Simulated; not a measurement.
# blue phosphorene on ZrC(111): work function and capacitance

Wanted: Δφ, ε and EOT of blue phosphorene on ZrC(111).

Calculated with an electronic-structure code; plane-wave DFT, PBE-D3(BJ), built-in PAW.

**1. Starting point**

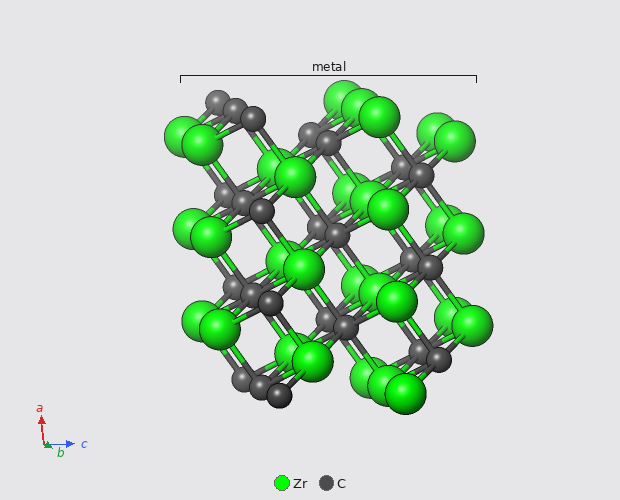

Start, viewed from the side, with the c axis across the page; zirconium green, carbon dark grey. 3×2×1 cells are drawn. Some periodic images of atoms are drawn too.

The cell holds 7 atoms: 4 Zr and 3 C. Its edges and angles: a = 3.280 Å, b = 3.280 Å, c = 26.227 Å, α = 90.0°, β = 90.0°, γ = 120.0°. Vacuum lies along c.

**2. The bare metal**

The metal alone, strained to the film's lattice, gives the work function from which the change is counted. The dipole correction removes the false field that a one-sided slab makes across the periodic vacuum, so each face gets a flat vacuum level of its own.

The input, input.yaml:

```yaml
crystal:
  lattice:
    - [3.28, 0.0, 0.0]
    - [-1.64, 2.8405633244, 0.0]
    - [0.0, 0.0, 26.226700718]
  atoms:
    - { symbol: Zr, position: [0.66666667, 0.33333333, 0.3431617304] }
    - { symbol: C, position: [0.0, 0.0, 0.3954411536] }
    - { symbol: Zr, position: [0.33333333, 0.66666667, 0.4477205768] }
    - { symbol: C, position: [0.66666667, 0.33333333, 0.5] }
    - { symbol: Zr, position: [0.0, 0.0, 0.5522794232] }
    - { symbol: C, position: [0.33333333, 0.66666667, 0.6045588464] }
    - { symbol: Zr, position: [0.66666667, 0.33333333, 0.6568382696] }
kpoints:
  mp_grid: { grid: [12, 12, 1] }
hamiltonian:
  xc: pbe
  dispersion: d3bj
scf:
  occupations: { method: fermi_dirac, width: 0.1 }
  convergence: { dr2_threshold: 1.0e-09 }
efield:
  axis: 3
  dipole_correction: true
  ramp_position: 0.97
  ramp_width: 0.06
relax:
  f_tol: 0.01
  max_steps: 90
  constraints: [{ sites: [0, 1, 2] }]
output:
  write_potential: true
  write_density: true
  volumetric_format: npy
```

Started as:

```bash
$ dft run input.yaml --threads 4 --pin off --max-ram 8192MiB --backend cpu --events-out ev --progress --plain --runs-dir out
```

Numbers of over 12 decimals in the logs are rounded to 6 here.

The log of the run:

```text
Engine: dft, x86_64-unknown-linux-gnu
Pseudopotentials: kind: paw
Pseudopotential: Zr, paw, valence charge 12, recommended cutoff 420 eV (normal), Zr.paw
Pseudopotential: C, paw, valence charge 4, recommended cutoff 420 eV (normal), C.paw
Functional definition: PBE
  parameter kappa = 0.804
  parameter beta = 0.066725
  exchange = pbe_x(kappa = kappa, mu = beta*pi^2/3)
  correlation = pbe_c(beta = beta)
Crystal: 7 atoms, lattice volume = 244.355 Å³
Basis set: ecut = 420 eV, 4851 PW (Γ), exchange–correlation on 48×48×360 points (8 copies of the dense FFT grid, shifted against one another)
Bands: 37, of which v1, the nominal top of the filled ones, is band 30 counted from 1 (29 counted from 0)
Symmetry: 6 space group operations
k-points: 19 of 144 (time reversal used)
Non-local potential: Zr, projectors of the file, l = 0: 3, l = 1: 2, l = 2: 2, l = 3: 2
Non-local potential: C, projectors of the file, l = 0: 2, l = 1: 2, l = 2: 1
PAW form: soft (Blöchl's): semilocal exchange-correlation on the pseudo side does not see the compensation charge
PAW one-centre angular grid: Zr, 590 points (default); XC on 64 Gauss nodes
PAW one-centre angular grid: C, 110 points (default); XC on 64 Gauss nodes
Initial density: superposition of atomic densities (neutral atoms: chi_scale 0, normalization atom), corrected by the library's trained network
Initial wavefunctions: pseudopotential atomic-orbital guess
Functional: x = pbe(κ = 0.804, μ = 0.219515), c = pbe(β = 0.066725)
SCF iter   1: F=—  HF=-17493.720429 eV  |F-HF|=—  |Δ(HF+E_count)|=         —  Δρ=4.83e-3  dr2=7.04e-1  ethr=1.77e-3  p=0.000 e·Å  D=9.22e-14 V/Å  ΔV_dip=-0.00 eV  dr2_dipole=4.23e-7  V_vac-E_F(+/−)=4.59/4.59 eV  ⟨swp⟩=6.9  Hψ=3164  notcnv=0
efield: sawtooth ramp at fractional position 0.9700 (set: `efield.ramp_position`, or a place that a band, a saddle search or an elastic batch's reference lends), width 0.0600; the density the first Hamiltonian is built on has a dipole p = 0.000 e·Å; the dipole correction subtracts the counter field D = 9.22e-14 V/Å, which shifts the + side's vacuum level by -0.00 eV against the − side's; the planar-averaged density in the ramp window peaks in size at 1.6e-5 e/Å³
preconditioner: auto → LDOS  [metal: Δε(μ)=0.034 eV  Ē_g=5.885 eV  σ=0.100 eV  W_gap=0.09  n_scr=18 (ndim 8)  ℏωp=12.6 eV  f_vac=0.512  D(μ)=6.08/eV (n_scr^D=16)  β→1.0]
SCF iter   2: F=—  HF=-17493.683048 eV  |F-HF|=—  |Δ(HF+E_count)|=   3.74e-2  Δρ=1.64e-3  dr2=5.83e-3  ethr=1.17e-3  p=-0.000 e·Å  D=-4.48e-7 V/Å  ΔV_dip=0.00 eV  dr2_dipole=2.28e-8  V_vac-E_F(+/−)=4.37/4.37 eV  ⟨swp⟩=2.2  Hψ=955  notcnv=0
SCF iter   3: F=—  HF=-17493.687443 eV  |F-HF|=—  |Δ(HF+E_count)|=   4.40e-3  Δρ=6.91e-4  dr2=1.68e-3  ethr=9.72e-6  p=0.000 e·Å  D=2.50e-7 V/Å  ΔV_dip=-0.00 eV  dr2_dipole=1.47e-7  V_vac-E_F(+/−)=4.37/4.37 eV  ⟨swp⟩=2.6  Hψ=1385  notcnv=0
SCF iter   4: F=—  HF=-17493.687610 eV  |F-HF|=—  |Δ(HF+E_count)|=   1.67e-4  Δρ=3.32e-4  dr2=3.90e-4  ethr=2.80e-6  p=0.000 e·Å  D=8.02e-7 V/Å  ΔV_dip=-0.00 eV  dr2_dipole=3.59e-9  V_vac-E_F(+/−)=4.36/4.36 eV  ⟨swp⟩=2.2  Hψ=1192  notcnv=0
SCF iter   5: F=—  HF=-17493.687640 eV  |F-HF|=—  |Δ(HF+E_count)|=   2.96e-5  Δρ=1.30e-4  dr2=4.95e-5  ethr=6.50e-7  p=0.000 e·Å  D=5.50e-9 V/Å  ΔV_dip=-0.00 eV  dr2_dipole=2.40e-9  V_vac-E_F(+/−)=4.35/4.35 eV  ⟨swp⟩=2.0  Hψ=1086  notcnv=0
SCF iter   6: F=—  HF=-17493.687673 eV  |F-HF|=—  |Δ(HF+E_count)|=   3.36e-5  Δρ=4.20e-5  dr2=5.80e-6  ethr=8.26e-8  p=0.000 e·Å  D=5.47e-9 V/Å  ΔV_dip=-0.00 eV  dr2_dipole=2.30e-10  V_vac-E_F(+/−)=4.35/4.35 eV  ⟨swp⟩=2.1  Hψ=1214  notcnv=0
SCF iter   7: F=—  HF=-17493.687678 eV  |F-HF|=—  |Δ(HF+E_count)|=   4.41e-6  Δρ=1.09e-5  dr2=4.32e-7  ethr=9.67e-9  p=0.000 e·Å  D=3.27e-8 V/Å  ΔV_dip=-0.00 eV  dr2_dipole=6.51e-11  V_vac-E_F(+/−)=4.35/4.35 eV  ⟨swp⟩=3.1  Hψ=1512  notcnv=0
SCF iter   8: F=—  HF=-17493.687528 eV  |F-HF|=—  |Δ(HF+E_count)|=   1.50e-4  Δρ=2.87e-6  dr2=2.30e-8  ethr=7.20e-10  p=-0.000 e·Å  D=-4.91e-8 V/Å  ΔV_dip=0.00 eV  dr2_dipole=1.95e-12  V_vac-E_F(+/−)=4.35/4.35 eV  ⟨swp⟩=2.6  Hψ=1168  notcnv=0
SCF iter   9: F=—  HF=-17493.687528 eV  |F-HF|=—  |Δ(HF+E_count)|=   9.40e-8  Δρ=1.09e-6  dr2=3.84e-9  ethr=3.83e-11  p=-0.000 e·Å  D=-2.19e-8 V/Å  ΔV_dip=0.00 eV  dr2_dipole=3.82e-13  V_vac-E_F(+/−)=4.35/4.35 eV  ⟨swp⟩=2.3  Hψ=1128  notcnv=0
SCF iter  10: F=-17493.687528 eV  HF=-17493.687528 eV  |F-HF|=2.31e-9  |Δ(HF+E_count)|=   6.82e-9  Δρ=4.63e-7  dr2=8.36e-10  ethr=1.67e-12  p=-0.000 e·Å  D=-8.58e-9 V/Å  ΔV_dip=0.00 eV  dr2_dipole=7.59e-15  V_vac-E_F(+/−)=4.35/4.35 eV  ⟨swp⟩=8.9  Hψ=4639  notcnv=0
SCF 1 converged in 10 iterations: F = -17493.687528 eV  dr2 = 8.36e-10
  greatest PAW one-centre occupation: 0.996 electrons in one spin orbital (limit 2), on the Zr atom at site 0 (counted from 0), in its partial waves of l = 0
relax step   1: F+E_penalty+E_count = -17493.68752833 eV  Δ(F+E_penalty+E_count) = +0.000e0 eV  max|allowed force component| = 1.833e0 eV/Å  Δτ_max = 0.0000 Å  (10 SCF iters, accepted)
Initial density: handed on by an earlier stage of this run
Initial wavefunctions: those handed on with the density
iter 1 solved again at ethr=1.21e-3 eV; its pass at ethr=3.10e-3 eV (dr2=7.26e-1 eV) is discarded
SCF iter   1: F=—  HF=-17493.963643 eV  |F-HF|=—  |Δ(HF+E_count)|=         —  Δρ=8.48e-3  dr2=4.58e-1  ethr=1.21e-3  p=0.000 e·Å  D=2.24e-8 V/Å  ΔV_dip=-0.00 eV  dr2_dipole=1.23e-1  V_vac-E_F(+/−)=4.33/4.33 eV  ⟨swp⟩=1.1  Hψ=2649  notcnv=0
efield: sawtooth ramp at fractional position 0.9700 (set: `efield.ramp_position`, or a place that a band, a saddle search or an elastic batch's reference lends), width 0.0600; the density the first Hamiltonian is built on has a dipole p = 0.000 e·Å; the dipole correction subtracts the counter field D = 2.24e-8 V/Å, which shifts the + side's vacuum level by -0.00 eV against the − side's; the planar-averaged density in the ramp window peaks in size at 7.4e-7 e/Å³
preconditioner: auto → LDOS  [metal: Δε(μ)=0.053 eV  Ē_g=5.996 eV  σ=0.100 eV  W_gap=0.13  n_scr=18 (ndim 8)  ℏωp=12.6 eV  f_vac=0.525  D(μ)=5.64/eV (n_scr^D=16)  β→1.0]
SCF iter   2: F=—  HF=-17493.928398 eV  |F-HF|=—  |Δ(HF+E_count)|=   3.52e-2  Δρ=4.81e-3  dr2=3.12e-1  ethr=7.63e-4  p=0.006 e·Å  D=4.08e-3 V/Å  ΔV_dip=-0.11 eV  dr2_dipole=9.27e-2  V_vac-E_F(+/−)=4.22/4.33 eV  ⟨swp⟩=3.3  Hψ=1191  notcnv=0
[...]
SCF iter   9: F=—  HF=-17493.934365 eV  |F-HF|=—  |Δ(HF+E_count)|=   1.40e-7  Δρ=3.21e-6  dr2=8.73e-8  ethr=1.06e-9  p=-0.004 e·Å  D=-2.89e-3 V/Å  ΔV_dip=0.08 eV  dr2_dipole=2.84e-8  V_vac-E_F(+/−)=4.43/4.36 eV  ⟨swp⟩=2.0  Hψ=957  notcnv=0
SCF iter  10: F=—  HF=-17493.934365 eV  |F-HF|=—  |Δ(HF+E_count)|=   7.41e-8  Δρ=1.73e-6  dr2=1.39e-8  ethr=1.46e-10  p=-0.004 e·Å  D=-2.90e-3 V/Å  ΔV_dip=0.08 eV  dr2_dipole=6.25e-10  V_vac-E_F(+/−)=4.43/4.36 eV  ⟨swp⟩=2.0  Hψ=987  notcnv=0
SCF iter  11: F=—  HF=-17493.934365 eV  |F-HF|=—  |Δ(HF+E_count)|=   1.54e-8  Δρ=6.04e-7  dr2=1.31e-9  ethr=2.32e-11  p=-0.004 e·Å  D=-2.90e-3 V/Å  ΔV_dip=0.08 eV  dr2_dipole=7.85e-11  V_vac-E_F(+/−)=4.43/4.36 eV  ⟨swp⟩=2.1  Hψ=1038  notcnv=0
SCF iter  12: F=-17493.934365 eV  HF=-17493.934365 eV  |F-HF|=6.00e-10  |Δ(HF+E_count)|=   2.10e-9  Δρ=1.88e-7  dr2=8.22e-11  ethr=1.67e-12  p=-0.004 e·Å  D=-2.90e-3 V/Å  ΔV_dip=0.08 eV  dr2_dipole=5.29e-14  V_vac-E_F(+/−)=4.43/4.36 eV  ⟨swp⟩=8.4  Hψ=4253  notcnv=0
SCF 3 converged in 12 iterations: F = -17493.934365 eV  dr2 = 8.22e-11
relax step   3: F+E_penalty+E_count = -17493.93436547 eV  Δ(F+E_penalty+E_count) = -2.102e-2 eV  max|allowed force component| = 5.247e-1 eV/Å  Δτ_max = 0.1290 Å  (12 SCF iters, accepted)
[...]
relax step   4: F+E_penalty+E_count = -17493.95403688 eV  Δ(F+E_penalty+E_count) = -1.967e-2 eV  max|allowed force component| = 3.603e-2 eV/Å  Δτ_max = 0.0536 Å  (11 SCF iters, accepted)
SCF iter   1: F=—  HF=-17493.954491 eV  |F-HF|=—  |Δ(HF+E_count)|=         —  Δρ=4.49e-4  dr2=7.55e-3  ethr=1.32e-4  p=-0.005 e·Å  D=-3.43e-3 V/Å  ΔV_dip=0.09 eV  dr2_dipole=3.47e-3  V_vac-E_F(+/−)=4.44/4.35 eV  ⟨swp⟩=2.2  Hψ=1086  notcnv=0
efield: sawtooth ramp at fractional position 0.9700 (set: `efield.ramp_position`, or a place that a band, a saddle search or an elastic batch's reference lends), width 0.0600; the density the first Hamiltonian is built on has a dipole p = -0.005 e·Å; the dipole correction subtracts the counter field D = -3.43e-3 V/Å, which shifts the + side's vacuum level by +0.09 eV against the − side's; the planar-averaged density in the ramp window peaks in size at 7.1e-7 e/Å³
preconditioner: auto → LDOS  [metal: Δε(μ)=0.045 eV  Ē_g=5.952 eV  σ=0.100 eV  W_gap=0.11  n_scr=18 (ndim 8)  ℏωp=12.6 eV  f_vac=0.521  D(μ)=5.29/eV (n_scr^D=16)  β→1.0]
SCF iter   2: F=—  HF=-17493.954363 eV  |F-HF|=—  |Δ(HF+E_count)|=   1.28e-4  Δρ=2.75e-4  dr2=3.58e-4  ethr=1.26e-5  p=-0.005 e·Å  D=-3.59e-3 V/Å  ΔV_dip=0.09 eV  dr2_dipole=5.81e-6  V_vac-E_F(+/−)=4.44/4.34 eV  ⟨swp⟩=1.2  Hψ=869  notcnv=0
SCF iter   3: F=—  HF=-17493.954348 eV  |F-HF|=—  |Δ(HF+E_count)|=   1.53e-5  Δρ=1.96e-4  dr2=1.67e-4  ethr=5.97e-7  p=-0.005 e·Å  D=-3.54e-3 V/Å  ΔV_dip=0.09 eV  dr2_dipole=7.46e-6  V_vac-E_F(+/−)=4.44/4.34 eV  ⟨swp⟩=2.1  Hψ=985  notcnv=0
SCF iter   4: F=—  HF=-17493.954325 eV  |F-HF|=—  |Δ(HF+E_count)|=   2.28e-5  Δρ=5.57e-5  dr2=1.94e-5  ethr=2.79e-7  p=-0.005 e·Å  D=-3.52e-3 V/Å  ΔV_dip=0.09 eV  dr2_dipole=1.56e-6  V_vac-E_F(+/−)=4.43/4.34 eV  ⟨swp⟩=2.0  Hψ=954  notcnv=0
SCF iter   5: F=—  HF=-17493.954332 eV  |F-HF|=—  |Δ(HF+E_count)|=   6.65e-6  Δρ=2.55e-5  dr2=3.75e-6  ethr=3.23e-8  p=-0.005 e·Å  D=-3.50e-3 V/Å  ΔV_dip=0.09 eV  dr2_dipole=5.02e-7  V_vac-E_F(+/−)=4.43/4.34 eV  ⟨swp⟩=2.0  Hψ=994  notcnv=0
SCF iter   6: F=—  HF=-17493.954181 eV  |F-HF|=—  |Δ(HF+E_count)|=   1.51e-4  Δρ=5.88e-6  dr2=2.45e-7  ethr=6.25e-9  p=-0.005 e·Å  D=-3.48e-3 V/Å  ΔV_dip=0.09 eV  dr2_dipole=3.61e-8  V_vac-E_F(+/−)=4.43/4.34 eV  ⟨swp⟩=2.0  Hψ=977  notcnv=0
SCF iter   7: F=—  HF=-17493.954181 eV  |F-HF|=—  |Δ(HF+E_count)|=   9.68e-9  Δρ=2.25e-6  dr2=1.83e-8  ethr=4.08e-10  p=-0.005 e·Å  D=-3.46e-3 V/Å  ΔV_dip=0.09 eV  dr2_dipole=1.42e-10  V_vac-E_F(+/−)=4.43/4.34 eV  ⟨swp⟩=2.0  Hψ=1099  notcnv=0
SCF iter   8: F=—  HF=-17493.954181 eV  |F-HF|=—  |Δ(HF+E_count)|=   1.79e-8  Δρ=6.96e-7  dr2=3.25e-9  ethr=3.05e-11  p=-0.005 e·Å  D=-3.45e-3 V/Å  ΔV_dip=0.09 eV  dr2_dipole=1.69e-10  V_vac-E_F(+/−)=4.43/4.34 eV  ⟨swp⟩=2.4  Hψ=1094  notcnv=0
SCF iter   9: F=-17493.954181 eV  HF=-17493.954181 eV  |F-HF|=4.51e-10  |Δ(HF+E_count)|=   3.89e-9  Δρ=2.66e-7  dr2=3.02e-10  ethr=1.67e-12  p=-0.005 e·Å  D=-3.45e-3 V/Å  ΔV_dip=0.09 eV  dr2_dipole=2.20e-11  V_vac-E_F(+/−)=4.43/4.34 eV  ⟨swp⟩=8.8  Hψ=4348  notcnv=0
SCF 5 converged in 9 iterations: F = -17493.954181 eV  dr2 = 3.02e-10
relax step   5: F+E_penalty+E_count = -17493.95418086 eV  Δ(F+E_penalty+E_count) = -1.440e-4 eV  max|allowed force component| = 9.944e-3 eV/Å  Δτ_max = 0.0071 Å  (9 SCF iters, accepted)
NSCF: frozen V_eff on 19 k-points
the search or the solves at the SCF's close seem to have found levels that the self-consistency loop had missed (the run counts 2). By its estimate they hold under 1e-12 electrons; where the run keeps them, the occupations were computed again with them
SCF converged after 9 iterations
Free energy (F): -17493.954181 eV
Harris-Foulkes:  -17493.954181 eV  (|F-HF|=4.51e-10)
Internal energy: -17493.779073 eV  (E = F + TS)
E sigma→0 (E₀):  -17493.866627 eV
Entropy (-TS):   -0.175108 eV (-25.015 meV/atom)
Fermi energy:    3.744025 eV
Dipole field:    D = -0.003457 V/Å  (p = -0.004669 e·Å, saw-weighted, corrected)
Work function:   Φ+ = 4.4326 eV   Φ− = 4.3420 eV
Levels:          The Fermi level and band energies are counted from a zero that moves with the ramp; work functions are not
--- Per-component energies (eV) ---
  E_band       = -917.296186
  E_kinetic    = 1602.981460
  E_local      = -60926.870412  (includes V_loc(G=0)·N_el)
  E_nonlocal   = 395.477717
  E_hartree    = 29648.361919
  E_xc         = -795.026845
  E_vxc        = -948.024715  (∫ρ·V_xc dr)
  E_paw        = -12110.781804  (= ΣΔE_a)
  E_vpaw       = -337.570211  (= ΣTr[D̂ρ^β])
  E_aug_tail   = 0.000117  (compensation charges beyond the density's cutoff)
  E_efield     = 0.000008  (sawtooth field / dipole correction)
  E_vefield    = -0.013251  (∫n·V_field dr)
  E_ewald      = 24694.456064
  E_disp       = -2.377297  (pairwise vdW)
  E_smearing   = -0.175108  (= −TS)
  E_closure    = -0.000000  (closes the sum)
  Σ components = -17493.954181   (vs F -17493.954181, Δ=0.00e0)
--- Forces (eV/Å), atoms counted from 1 ---
  atom   1  Zr    -0.00000000    -0.00000000     1.99249687
  atom   2  C      0.00000000     0.00000000    -1.71040447
  atom   3  Zr     0.00000000    -0.00000000    -0.28078927
  atom   4  C      0.00000000    -0.00000000     0.00632125
  atom   5  Zr     0.00000000     0.00000000    -0.00994406
  atom   6  C      0.00000000    -0.00000000     0.00299445
  atom   7  Zr    -0.00000000     0.00000000    -0.00065972
  max |Σ_I F_I| component: 1.51e-5 eV/Å
--- Band table (eV; the first three rows and the last of 19) ---
  k-point 0: bands = [... 26 lower, 2.6455, 2.6455, 3.1287, 3.3090, 4.1881, 4.6557, 4.6557, 5.4779, ... 3 higher]
  k-point 1: bands = [... 26 lower, 2.2377, 2.5902, 3.1937, 3.3485, 4.1733, 4.4307, 4.7890, 5.0907, ... 3 higher]
  k-point 2: bands = [... 26 lower, 1.7752, 2.4552, 3.1335, 3.3643, 3.6412, 4.5264, 4.7263, 5.1787, ... 3 higher]
  k-point 18: bands = [... 26 lower, 1.1202, 1.3188, 3.6330, 3.7070, 4.0119, 4.2091, 5.8921, 6.4650, ... 3 higher]
--- Relaxed structure (5 steps of the walk, 5 accepted, 0 SCFs on fresh bases) ---
  F+E_penalty+E_count = -17493.95418086 eV   max|allowed force component| = 9.944e-3 eV/Å
  atoms:
    - { symbol: Zr, position: [0.666667, 0.333333, 0.3431617304] }
    - { symbol: C, position: [5.2112509285377527e-17, 5.286776313154904e-17, 0.395441] }
    - { symbol: Zr, position: [0.333333, 0.666667, 0.4477205768] }
    - { symbol: C, position: [0.666667, 0.333333, 0.499258] }
    - { symbol: Zr, position: [5.2112509285377527e-17, 5.286776313154904e-17, 0.548229] }
    - { symbol: C, position: [0.333333, 0.666667, 0.605527] }
    - { symbol: Zr, position: [0.666667, 0.333333, 0.648620] }
```

Wall time 62 s (4 threads of Intel Xeon at 2.50GHz (Skylake/Cascade Lake), shared host); peak memory 0.66 GiB.

Relaxation path:

```
step  energy less that of the first step (eV)  largest force component (eV/Å)
   1                                   0.0000                          1.8330
   2                                  -0.2258                          1.1971
   3                                  -0.2468                          0.5247
   4                                  -0.2665                          0.0360
   5                                  -0.2667                          0.0099
```

Forces are held to the 6 operations that the run works with; a distortion that breaks them can't arise in this run.

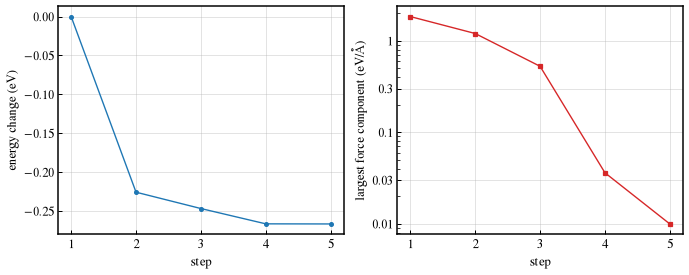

Energy and largest force along the relaxation.

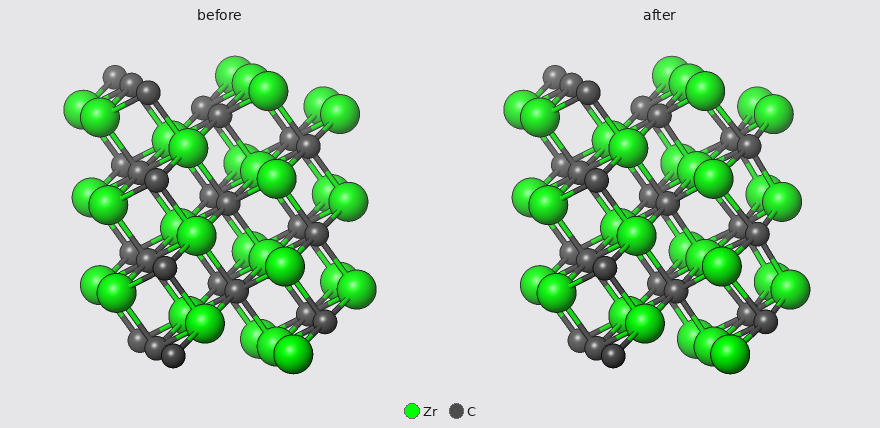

Before and after, at one scale.

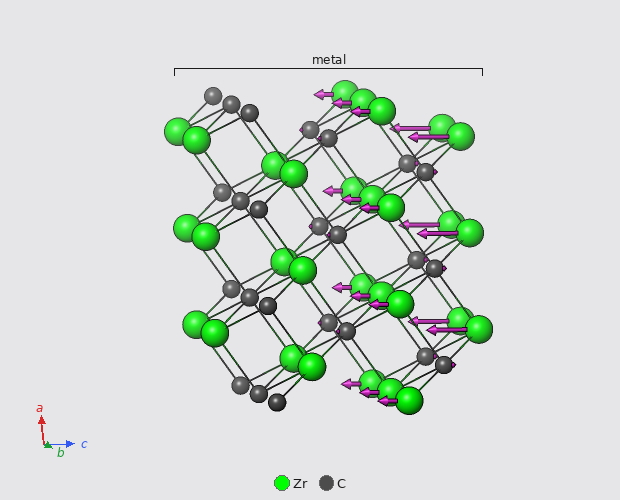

Displacements in the relaxation, exaggerated; the longest in the cell stands for 0.22 Å. 3×2×1 cells are drawn. Some periodic images of atoms are drawn too.

The atoms that moved most (Å):

```
atom     dx     dy      dz  length
 Zr7  0.000  0.000  -0.216   0.216
 Zr5  0.000  0.000  -0.106   0.106
  C6  0.000  0.000   0.025   0.025
  C4  0.000  0.000  -0.019   0.019
```

This step gave:

| Item | Value |
| --- | --- |
| energy at zero smearing | -17493.8666 eV |
| work function, upper face | 4.433 eV |
| work function, lower face | 4.342 eV |
| dipole along the normal | -0.004669 e·Å |
| step between the vacuum levels | 0.09068 eV |

Running mean over 2.742 and then 4.44 Å of the planar mean; the ramp of the sawtooth is left out. The electron's electrostatic potential energy less the Fermi level by z:

```
z (Å)  electron's electrostatic potential energy less the Fermi level (eV)
    4                                                                 4.28
    6                                                                 2.28
    8                                                                -3.67
   10                                                                -8.92
   12                                                               -10.00
   14                                                                -10.2
   16                                                                -9.36
   18                                                                -3.96
   20                                                                 2.30
   22                                                                 4.37
```

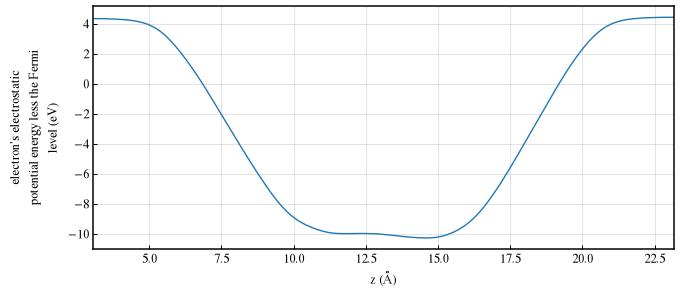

Electron's electrostatic potential energy less the Fermi level against z.

The relaxation took 5 steps and lowered the energy by 0.27 eV; the largest force on the free atoms ends at 0.0099 eV/Å.

The work function of the upper face is 4.43 eV.

(Continued in part 2 of 5.)

[Logs are printed without paths, hosts, clocks, repeated set-up lines and the standing remarks that a program may print on its own settings, such as how far it seeks lower states.]

[Hosts, paths, dates, database ids (printed as entryN), source tags and the programs' standing remarks are cut or masked in the printed files.]

[Maps of the electrostatic potential energy from the program leave out the sawtooth potential of an applied field or a dipole correction, so their vacuum need not be flat; planar profiles and work functions include it.]
